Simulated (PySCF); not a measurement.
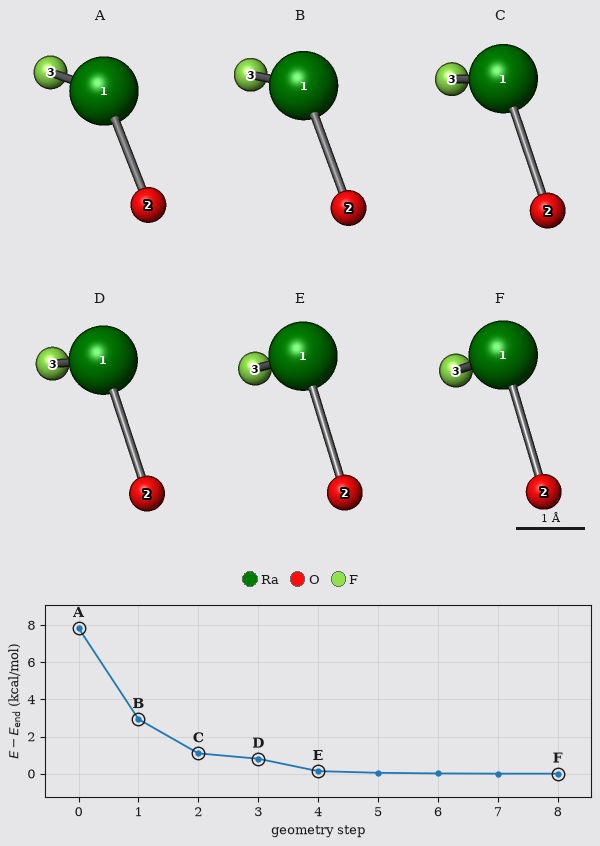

Frames of a relaxation of RaOF (charge −1), marked on the history of the run. The picture is a ball-and-stick view, seen from a free direction.

The calculation used RKS PBE0, Ra CRENBL with ECP78, O def2-SVP, F def2-SVP; non-relativistic Hamiltonian with scalar-relativistic core potentials; density fitting (PySCF 2.14.0). Settings: symmetry kept (Cs).

Question: Describe the path.

Answer: Over 8 geometry steps the energy falls by 7.84 kcal/mol. Largest force component: 2.2 eV/Å at the start, 0.0017 eV/Å at the end. The atom that moves furthest after the best rigid fit is Ra1 (0.31 Å). By element the largest moves are Ra 0.31 Å, F 0.27 Å, O 0.26 Å. Near-neighbour distances that change, for instance: Ra1–O2 2.094 → 2.217 Å, Ra1–F3 2.417 → 2.394 Å. Among the angles between lasting bonds that change: O2–Ra1–F3 131.8° → 106.4°. From step 0 to 1: Ra1 moves most (0.09 Å), energy −4.91 kcal/mol. From step 1 to 2: Ra1 moves most (0.11 Å), energy −1.84 kcal/mol. From step 2 to 3: F3 moves most (0.03 Å), energy −0.29 kcal/mol. From step 3 to 4: F3 moves most (0.11 Å), energy −0.67 kcal/mol. From step 4 to 8: O2 moves most (0.05 Å), energy −0.14 kcal/mol.

```csv
step,"E − E(0), kcal/mol","largest force component, eV/Å"
0,0.00,2.2142
1,-4.91,0.8738
2,-6.75,0.3578
3,-7.04,0.3795
4,-7.70,0.2439
5,-7.79,0.1814
6,-7.83,0.0876
7,-7.84,0.0157
8,-7.84,0.0017
```

Limits of the set-up: the basis has no diffuse functions, which an anion needs.

Cost: the PySCF run behind this (3 atoms in its input) took 8.6 s of wall time on 2 threads of Arm Neoverse V2. The host was shared, so the time is rough.
